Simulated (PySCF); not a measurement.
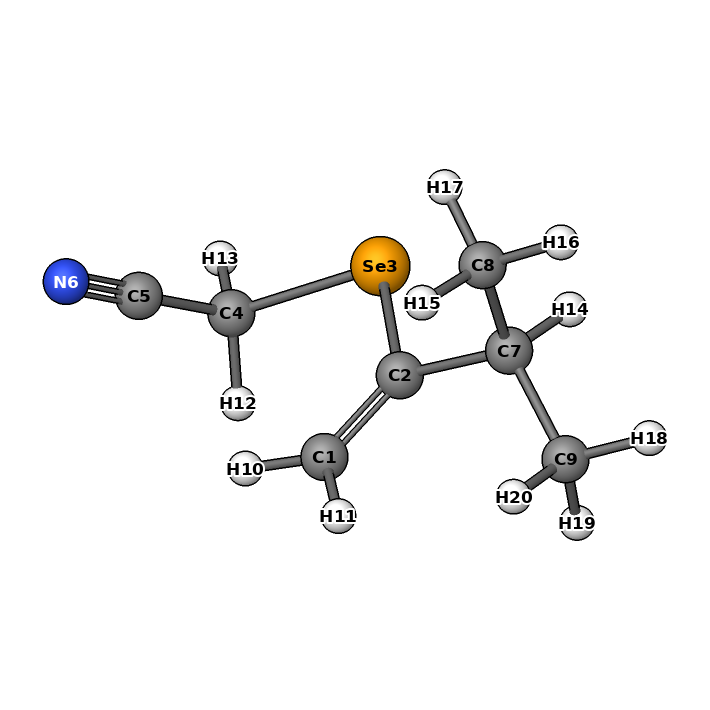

The questions are on isotropic NMR shieldings of the H atoms. The geometry was computed by an optimisation with GFN2-xTB. No frequency run is at hand to confirm it as a minimum. Method: GIAO PBE0/pcSseg-1 NMR shielding, non-relativistic, gas phase (PySCF 2.14.0).

Which H atom is the most shielded (lowest chemical shift)?

Answer. H15 (30.72 ppm).

Which H atom is the least shielded (highest chemical shift)?

Answer. H11 (25.94 ppm).

How wide is the range of H shifts?

Answer. 4.78 ppm.

Give the isotropic NMR shieldings of the H atoms atom by atom.

```json
{"atom": "H10", "σ (ppm)": "26.54"}
{"atom": "H11", "σ (ppm)": "25.94"}
{"atom": "H12", "σ (ppm)": "28.32"}
{"atom": "H13", "σ (ppm)": "28.87"}
{"atom": "H14", "σ (ppm)": "29.63"}
{"atom": "H15", "σ (ppm)": "30.72"}
{"atom": "H16", "σ (ppm)": "30.52"}
{"atom": "H17", "σ (ppm)": "29.89"}
{"atom": "H18", "σ (ppm)": "30.46"}
{"atom": "H19", "σ (ppm)": "30.43"}
{"atom": "H20", "σ (ppm)": "30.36"}
```

The geometry is semi-empirical. Around Se such bond lengths and angles can be off by a tenth of an ångström or more and by several degrees, and values that hang on the shape move with them.

The PBE0/pcSseg-1 NMR shielding run behind this (20 atoms in its input) took 55 s of wall time on one thread (processor not recorded).
